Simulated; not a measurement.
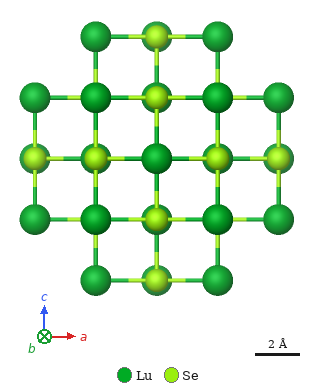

This is the input geometry for a relaxation of a crystal of LuSe (a generated structure, set up in Fm-3m). The picture is a ball-and-stick view of the conventional cell (4 times the calculation's cell), seen along the b axis. Lengths and directions refer to the drawn axes.

Level of theory: DFT PBE, scalar-relativistic, plane waves, PAW.

Input
```yaml
crystal:
  lattice:
    - [0.0, 2.7880013778, 2.7880013778]
    - [2.7880013778, 0.0, 2.7880013778]
    - [2.7880013778, 2.7880013778, 0.0]
  atoms:
    - { symbol: Lu, position: [0.5, 0.5, 0.5] }
    - { symbol: Se, position: [0.0, 0.0, 0.0] }
basis:
  ecutwfc: 420
kpoints:
  mp_grid: { grid: [14, 14, 14] }
hamiltonian:
  xc: pbe
scf:
  occupations: { method: gaussian, width: 0.1 }
output:
  forces: true
  stress: true
  eigenvalues: true
  write_density: true
  write_potential: true
  elf: true
  volumetric_format: npy
relax:
  adjacent_minimum: "off"
  f_tol: 0.005
  max_steps: 80
  cell: { stress_tol: 0.05 }
```

Launched with:
```bash
dft run input.yaml --threads 2 --pin off --max-ram 5632MiB --backend cpu --events-out ev --progress --plain --runs-dir out
```

Question: Where does the relaxation end?

Answer: The energy falls by 13.4 meV per cell of the calculation in 2 accepted moves (4 points after the start). All forces vanish by symmetry, so only the cell relaxes. Pressure: 3.01 GPa at the start and −0.01 GPa at the end. The line search rejected the trial step at point 1 of the run. The SCF was repeated once at an unchanged geometry on a basis and grid sized afresh for the cell, which shifted the energy by 0.4 meV per cell of the calculation at most. No atom moves by more than 0.005 Å relative to the cell. The volume changes by +3.4 %, with a = b = c 5.576 → 5.639 Å (+1.1 %). Near-neighbour distances that change, for instance: Lu1–Se2 2.788 → 2.819 Å. The space group stays Fm-3m (No. 225).

The structure at the end:

```xyz
2
Lattice="0.0000 2.8194 2.8194 2.8194 0.0000 2.8194 2.8194 2.8194 0.0000" Properties=species:S:1:pos:R:3 pbc="T T T"
Lu    2.8194    2.8194    2.8194
Se    5.6389    2.8194    2.8194
```

The end point in the same view:

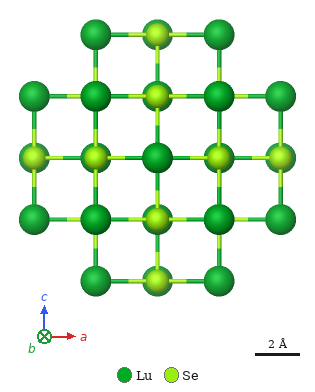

The PBE cell relaxation behind this (2 atoms in its input) needed 25 s (wall time) on 2 threads of Arm Neoverse V1, with a peak memory of 0.42 GiB. The host was shared, so the time is rough. The program was a development build.
